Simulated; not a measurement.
## Geometry relaxation of PaS2 (part 1 of 3)

The run: geometry relaxation of PaS2 (R-3m, 3 atoms in the cell). Method and program: DFT LDA+U, scalar-relativistic, plane waves, PAW, Ueff = 3.5 eV on Pa f, spin-polarised.

The structure was built on a prototype by a generator; it need not be a known phase. It belongs to a series of runs on one base structure; here: volume 35.597 Å³/atom. Figures and captions count atoms from 1; the log counts them from 0 in places.

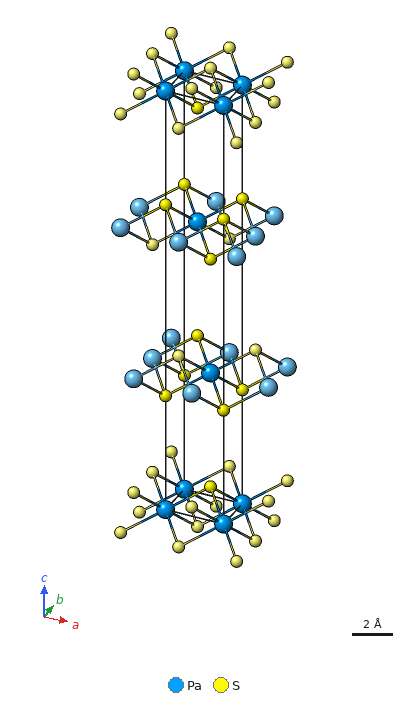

**Figure 1.** The input geometry (ball-and-stick view of the cell 3 times as large as that of the calculation, set on its symmetry axes, seen slightly off an axis; neighbours outside the cell are drawn fainter).

**Key numbers**

```csv
quantity,value
outcome,converged
space group (tolerance 0.01 Å),R-3m (166)
electrons treated,25
free energy,−15020.4712 eV
Fermi energy,5.035 eV
gap on the k-point mesh,2.21 eV
net moment of the cell,1.00 μB
integrated absolute moment,1.11 μB
pressure,−0.24 GPa
final volume,106.79 Å³
largest force (length of the vector) at the end,0.003 eV/Å
final cell,"a = 7.710 Å, b = 7.710 Å, c = 7.710 Å, α = 30.84°, β = 30.84°, γ = 30.84°"
hardware,"2 threads of Arm Neoverse V1, 24 GiB of memory available, shared host"
wall time,65 s (CPU time 2.1 min)
peak memory,0.66 GiB
```

The program warns: the structure was made exactly symmetric; the occupation matrices lower the symmetry. Spin–orbit coupling is left out, which matters for Pa.

**Input file**
```yaml
crystal:
  lattice:
    - [2.0442175751, 1.180231038, 7.3772137522]
    - [-2.0442217766, 1.1802319911, 7.3772158993]
    - [-1.2754e-06, -2.3604598727, 7.3772137513]
  atoms:
    - { symbol: Pa, position: [0.0, 0.0, 0.0], spin: 0.99 }
    - { symbol: S, position: [0.2718018614, 0.2718025118, 0.2718018614] }
    - { symbol: S, position: [0.7281981386, 0.7281974882, 0.7281981386] }
basis:
  ecutwfc: 420
  ecutrho_ratio: 4
kpoints:
  mp_grid: { grid: [6, 6, 6] }
hamiltonian:
  xc: lda
  hubbard:
    sites:
      - { species: Pa, l: f, u_eff: 3.5, starting_ns: start.occupation_matrices }
    ns_hold: { iters: 6 }
scf:
  occupations: { method: gaussian, width: 0.05 }
  lower_state_search: "off"
output:
  forces: true
  stress: true
  eigenvalues: true
  populations: true
magnetization:
  spin_polarized: true
relax:
  f_tol: 0.01
  max_steps: 40
  cell: { stress_tol: 0.1, fix: [volume] }
```

Command:
```bash
dft run input.yaml --threads 2 --pin off --max-ram 3072MiB --backend cpu --events-out ev --progress --plain --runs-dir out
```

**What the program printed**
```
Warning: the atoms were moved onto the symmetric positions of the space group found under crystal.symmetry.tolerance 1.0e-5 (fractional; no operation is sought that the atoms, as they stand in a round, miss by more than twice it, and no atom is moved by as much as it), and the run uses the moved positions. Before a round's move an operation carried an atom to 2.66e-6 Å from where it should land, the largest such distance. Atom 1 (counting from 0) moved farthest, by 1.54e-6 Å; the longest move in fractions of the cell, of whichever atom, is 0.05 of the tolerance, in 1 round. To run the atoms as typed, lower crystal.symmetry.tolerance until the operations that they miss are no longer found, or set crystal.symmetry.detect: false (a key that needs symmetry detection or time reversal refuses this as the deck is read). The positions used, in the order of the run's atom list: position: [0.0, 0.0, 0.0]; position: [0.2718020782, 0.27180207819999996, 0.2718020782]; position: [0.7281979218, 0.7281979218, 0.7281979218]; The lattice was moved too: crystal.lattice misses the space group found at crystal.symmetry.tolerance 1.0e-5 in a digit that the deck types, which is why this is a warning: making the lattice exact moves one of its numbers by a whole unit of that number's last typed decimal, or more. The operation that it misses by the most changes a squared length by the fraction 1.80e-6. The run uses the lattice that is a stretch of the typed one, with no rotation, onto the one that keeps every operation to a double's rounding (on a very oblique basis the stretch itself rounds by more); the deck's lattice vector that moved farthest moved by 4.06e-6 Å. To run the lattice as typed, set crystal.symmetry.detect: false, as for the atoms. crystal.lattice made exact, in Å and degrees: [[2.0442204250142755, 1.1802300279895754, 7.377214278679052], [-2.0442183763823865, 1.1802300280235063, 7.377214846347643], [1.0242865170716622e-6, -2.360461835820992, 7.377214277773924]]. Pasted over the deck's crystal.lattice, beside positions in fractional coordinates, it runs the same cell (given as lengths and angles, that cell in the form's own orientation, a rigid turn of the misfit's size from the one run here, for which a checkpoint.post_process_only pass over this run's state can be refused: where this run relaxes nothing, give such a pass this deck's own crystal.lattice, as typed; behind a relaxation, as crystal.lattice, the state's own cell, identity.cell in its checkpoint.json), and a matrix so pasted ends this notice, except on a very skew basis of the lattice, where the rounding of the pasted numbers themselves can read as a misfit: the cell is then moved again, and that move is told again. The lattice as run is in this notice's lattice.as_run_ang field (Run.prep()["deck_notices"] in Python, the deck_notice line of an events file, deck_notices of dft run --dry-run=json, or deck_notices in record.json in the deck's checkpoint.write directory).
Warning: crystal.symmetry: narrowed to the stabiliser of the occupation matrices — unitary ops 12 → 4; lowered by the specified shell (site 0, l: f); largest admitted image defect 3.1e-11, smallest excluded 6.1e-5 — at a rounding scale rather than a splitting's, so precision (not physics) most likely lowered the group: (i) a fixed point transcribed at too few decimals — re-emit the block at full precision (to 7 decimals or more, rounded to nearest) from a symmetrised source (a converged report's `n_mat` / `n_mat_spinor`) (of a frozen-density pass: in the run whose state it reads); (ii) an ideal-frame block (an integer orbital projector, an idealised texture) on a cell whose axes stand turned off the Cartesian frame, by the skew part of `crystal.lattice` components quoted to fewer than ~8 significant digits (a pasted vc-relax cell, a converted CIF) or by a rigid turn of the whole cell — no re-emission of the block helps: idealise the lattice (type its vectors, and each `position_ang` with them, on the ideal axes at full precision, or, with the positions in fractional coordinates, give it by lengths and angles where the standard orientation, in which the cell is then laid, is the block's frame; more digits alone cure only the first) (of a frozen-density pass: in the run whose state it reads); (iii) or the lowering is deliberate and this small, and then it is physics — the group the occupation matrices admit
basis.fft_grid_basis auto: the FFT boxes are laid along the combinations [[1, 0, -1], [0, 1, -1], [0, 0, 1]] of the cell's own vectors, 4.088, 4.088 and 7.746 Å long. The dense box has 30×30×54 points. Along the cell's own vectors, as sized, it would have 54×54×54, 3.24 times as many. Of the 12 symmetry operations that the crystal satisfies within crystal.symmetry.tolerance (time reversal apart; of a slab, those that keep its plane) the dense box along the cell's own vectors carries 12, and the one as laid loses 8 of those. basis.fft_grid_basis: typed keeps the cell's own vectors: state it where this run's energies or levels are differenced outside the engine with another run's, or held beside a run that keeps those vectors.
Pa: projections on atomic orbitals take those of the free atom [Xe 4f14 5d10] 5f2 6s2 6p6 6d1 7s2, of charge +0.00 (hamiltonian.pseudopotentials.projection_atoms); the dataset's partial waves leave at most 6.5e-5 of an orbital's norm unspanned inside its sphere
S: projections on atomic orbitals take those of the free atom [Ne] 3s2 3p4, of charge +0.00 (hamiltonian.pseudopotentials.projection_atoms); the dataset's partial waves leave at most 1.6e-7 of an orbital's norm unspanned inside its sphere
hamiltonian.hubbard.sites[].starting_ns: atoms 0 take their starting occupation matrices from start.occupation_matrices, whose run converged (SHA-256 )
band count auto-derived: 22, from the close of a first SCF at 17 (N_el = 25.0; filled up to band 13; 17 by the electrons, moments and atoms)
Engine: dft, aarch64-unknown-linux-gnu
Pseudopotentials: kind: paw
Pseudopotential: Pa, paw, valence charge 13, recommended cutoff 420 eV (normal), Pa.paw
Pseudopotential: S, paw, valence charge 6, recommended cutoff 420 eV (normal), S.paw
Functional definition: SPW92
  exchange = slater_x
  correlation = pw_c
Crystal: 3 atoms, lattice volume = 106.792 Å³
Basis set: ecut = 420 eV, 2053 PW (Γ), FFT grids on a1−a3, a2−a3, a3
Bands: 17, of which v1, the nominal top of the filled ones, is band 13 counted from 1 (12 counted from 0)
Symmetry: 4 space group operations
k-points: 68 of 216
Non-local potential: Pa, projectors of the file, l = 0: 3, l = 1: 2, l = 2: 2, l = 3: 3
Non-local potential: S, projectors of the file, l = 0: 2, l = 1: 2, l = 2: 2
PAW form: soft (Blöchl's): semilocal exchange-correlation on the pseudo side does not see the compensation charge
PAW frozen core: Pa, regenerated for the run's functional, and the local potential with it (the file was generated under x = pbe(κ = 0.804, μ = 0.2195149727645171), c = pbe(β = 0.06672455060314922))
PAW frozen core: S, regenerated for the run's functional, and the local potential with it (the file was generated under x = pbe(κ = 0.804, μ = 0.2195149727645171), c = pbe(β = 0.06672455060314922))
PAW one-centre angular grid: Pa, 590 points (default); XC on 64 Gauss nodes
PAW one-centre angular grid: S, 110 points (default); XC on 64 Gauss nodes
Initial density: superposition of atomic densities (chi_scale 0.1, normalization cell, long waves kept (reshape's long-wave potential 0.04 eV rms))
Starting moments: Σ|m| = 0.99 μB on 1 of 3 sites
Initial wavefunctions: pseudopotential atomic-orbital guess
Functional: x = slater, c = lda
SCF iter   1: F=—  HF=-15021.088539 eV  |F-HF|=—  |Δ(HF+E_count)|=         —  Δρ=2.62e-2 (↑2.62e-2 ↓2.22e-2)  dr2=2.28e0  dr2_m=2.68e-1  M=1.000 μB ∫|m|=1.099 μB  β_m=1.00  ethr=3.10e-3  ⟨swp⟩=6.0  Hψ=12046  notcnv=0
preconditioner: auto → Resta (q_TF=auto, 2.142 Å⁻¹)  ε∞=3.5  [insulator: Δε(μ)=2.145 eV  Ē_g=10.813 eV  σ=0.050 eV  W_gap=1.00  n_scr=22 (ndim 8)  ℏωp=17.2 eV  f_vac=0.204  D(μ)=0.00/eV (n_scr^D=0)  ε∞_Penn≈3.5]
spin=Collinear: Resta preconditioning applied to the charge; magnetization (m = ρ↑ − ρ↓) channel mixes plain (no charge-response kernel on spin).
SCF iter   2: F=—  HF=-15020.684423 eV  |F-HF|=—  |Δ(HF+E_count)|=   4.04e-1  Δρ=1.27e-2 (↑1.27e-2 ↓1.13e-2)  dr2=9.72e-1  dr2_m=2.51e-3  M=1.000 μB ∫|m|=1.114 μB  β_m=1.00  ethr=3.10e-3  ⟨swp⟩=2.2  Hψ=4431  notcnv=0  defer=8
SCF iter   3: F=—  HF=-15020.426857 eV  |F-HF|=—  |Δ(HF+E_count)|=   2.58e-1  Δρ=3.74e-3 (↑3.74e-3 ↓3.45e-3)  dr2=4.55e-2  dr2_m=1.45e-4  M=1.000 μB ∫|m|=1.122 μB  β_m=1.00  ethr=3.10e-3  ⟨swp⟩=2.1  Hψ=3942  notcnv=0  defer=8
SCF iter   4: F=—  HF=-15020.444533 eV  |F-HF|=—  |Δ(HF+E_count)|=   1.77e-2  Δρ=1.38e-3 (↑1.38e-3 ↓1.27e-3)  dr2=1.24e-2  dr2_m=2.16e-5  M=1.000 μB ∫|m|=1.124 μB  β_m=1.00  ethr=1.82e-4  ⟨swp⟩=2.0  Hψ=3940  notcnv=0  defer=68
SCF iter   5: F=—  HF=-15020.455268 eV  |F-HF|=—  |Δ(HF+E_count)|=   1.07e-2  Δρ=5.94e-4 (↑5.94e-4 ↓5.91e-4)  dr2=1.20e-3  dr2_m=1.37e-6  M=1.000 μB ∫|m|=1.126 μB  β_m=0.30  ethr=4.94e-5  ⟨swp⟩=2.0  Hψ=3128  notcnv=0  defer=68
Mixer restart at iter 5: flushing history
spin-set hold released at iteration 5 (site moments contracting): the magnetisation degrees of freedom join the quasi-Newton model from the next iteration; the mixer history was flushed
SCF iter   6: F=—  HF=-15020.461816 eV  |F-HF|=—  |Δ(HF+E_count)|=   6.55e-3  Δρ=4.40e-4 (↑4.26e-4 ↓4.40e-4)  dr2=7.56e-4  dr2_m=3.44e-6  M=1.000 μB ∫|m|=1.127 μB  β_m=0.65  ethr=4.80e-6  ⟨swp⟩=1.5  Hψ=2360  notcnv=0  defer=67
SCF iter   7: F=—  HF=-15020.468650 eV  |F-HF|=—  |Δ(HF+E_count)|=   6.83e-3  Δρ=9.50e-5 (↑8.62e-5 ↓9.50e-5)  dr2=9.00e-5  dr2_m=9.83e-7  M=1.000 μB ∫|m|=1.129 μB  β_m=0.65  ethr=3.03e-6  ⟨swp⟩=2.0  Hψ=4320  notcnv=0  defer=67
Mixer restart at iter 7: flushing history
SCF iter   8: F=—  HF=-15020.468706 eV  |F-HF|=—  |Δ(HF+E_count)|=         —  Δρ=5.69e-5 (↑5.69e-5 ↓4.67e-5)  dr2=4.17e-5  dr2_m=2.26e-7  M=1.000 μB ∫|m|=1.129 μB  β_m=0.65  ethr=3.60e-7  ⟨swp⟩=2.0  Hψ=3399  notcnv=0  defer=64
SCF iter   9: F=—  HF=-15020.468729 eV  |F-HF|=—  |Δ(HF+E_count)|=   2.23e-5  Δρ=3.18e-5 (↑3.13e-5 ↓3.18e-5)  dr2=1.48e-5  dr2_m=7.77e-9  M=1.000 μB ∫|m|=1.129 μB  β_m=0.82  ethr=1.67e-7  ⟨swp⟩=2.4  Hψ=3120  notcnv=0  defer=64
SCF iter  10: F=—  HF=-15020.468745 eV  |F-HF|=—  |Δ(HF+E_count)|=   1.59e-5  Δρ=2.85e-5 (↑2.85e-5 ↓2.33e-5)  dr2=9.17e-6  dr2_m=1.71e-8  M=1.000 μB ∫|m|=1.129 μB  β_m=0.75  ethr=5.90e-8  ⟨swp⟩=2.0  Hψ=3147  notcnv=0  defer=64
SCF iter  11: F=-15020.468746 eV  HF=-15020.468746 eV  |F-HF|=5.97e-8  |Δ(HF+E_count)|=   1.89e-6  Δρ=4.25e-6 (↑4.25e-6 ↓2.22e-6)  dr2=7.25e-8  dr2_m=3.22e-9  M=1.000 μB ∫|m|=1.129 μB  ethr=4.00e-10  ⟨swp⟩=8.2  Hψ=12861  notcnv=0
SCF 1, on 17 bands, converged in 11 iterations: F = -15020.468746 eV; the run's SCF on all bands comes behind
  greatest PAW one-centre occupation: 0.986 electrons in one spin orbital (limit 2), on the Pa atom at site 0 (counted from 0), in its partial waves of l = 0
Bands: 22, of which v1, the nominal top of the filled ones, is band 13 counted from 1 (12 counted from 0)
Initial density: handed on by an earlier stage of this run
Starting moments: Σ|m| = 0.99 μB on 1 of 3 sites; this step starts from the density that it was given
iter 1 solved again at ethr=2.24e-7 eV; its pass at ethr=3.10e-3 eV (dr2=5.61e-5 eV) is discarded
SCF iter   1: F=—  HF=-15020.468746 eV  |F-HF|=—  |Δ(HF+E_count)|=         —  Δρ=3.96e-6 (↑3.96e-6 ↓2.20e-6)  dr2=6.43e-8  dr2_m=3.02e-9  M=1.000 μB ∫|m|=1.129 μB  β_m=0.30  ethr=2.24e-7  ⟨swp⟩=3.3  Hψ=23635  notcnv=0
preconditioner: auto → Resta (q_TF=auto, 2.142 Å⁻¹)  ε∞=3.3  [insulator: Δε(μ)=2.179 eV  Ē_g=11.268 eV  σ=0.050 eV  W_gap=1.00  n_scr=22 (ndim 8)  ℏωp=17.2 eV  f_vac=0.237  D(μ)=0.00/eV (n_scr^D=0)  ε∞_Penn≈3.3]
spin=Collinear: Resta preconditioning applied to the charge; magnetization (m = ρ↑ − ρ↓) channel mixes plain (no charge-response kernel on spin).
iter 2 did not close the SCF: its close was put off for a magnetic moment that had not settled (scf_convergence_deferred on its scf_iter line)
SCF iter   2: F=-15020.468746 eV  HF=-15020.468746 eV  |F-HF|=5.02e-8  |Δ(HF+E_count)|=   2.78e-8  Δρ=2.85e-6 (↑2.85e-6 ↓1.58e-6)  dr2=3.29e-8  dr2_m=1.71e-9  M=1.000 μB ∫|m|=1.129 μB  β_m=0.65  ethr=2.57e-10  ⟨swp⟩=8.1  Hψ=14314  notcnv=0
SCF iter   3: F=-15020.468746 eV  HF=-15020.468746 eV  |F-HF|=8.00e-9  |Δ(HF+E_count)|=   5.37e-8  Δρ=1.14e-6 (↑1.14e-6 ↓7.97e-7)  dr2=5.12e-9  dr2_m=3.15e-10  M=1.000 μB ∫|m|=1.129 μB  ethr=1.32e-10  ⟨swp⟩=2.3  Hψ=8829  notcnv=0
SCF 2 converged in 3 iterations: F = -15020.468746 eV  dr2 = 5.12e-9
relax step   1: F+E_penalty+E_count = -15020.46874648 eV  Δ(F+E_penalty+E_count) = +0.000e0 eV  max|allowed force component| = 1.089e-1 eV/Å  Δτ_max = 0.0000 Å  P = +0.399 GPa  Ω = 106.792 Å³  fix = [volume]  reactions: volume +0.399 GPa  (14 SCF iters, dr2 threshold 1.00e-7 eV, accepted)
Basis set: ecut = 420 eV, 2041 PW (Γ), FFT grids on a1−a3, a2−a3, a3
Initial wavefunctions: those handed on with the density
iter 1 solved again at ethr=5.46e-5 eV; its pass at ethr=3.10e-3 eV (dr2=1.36e-2 eV) is discarded
```
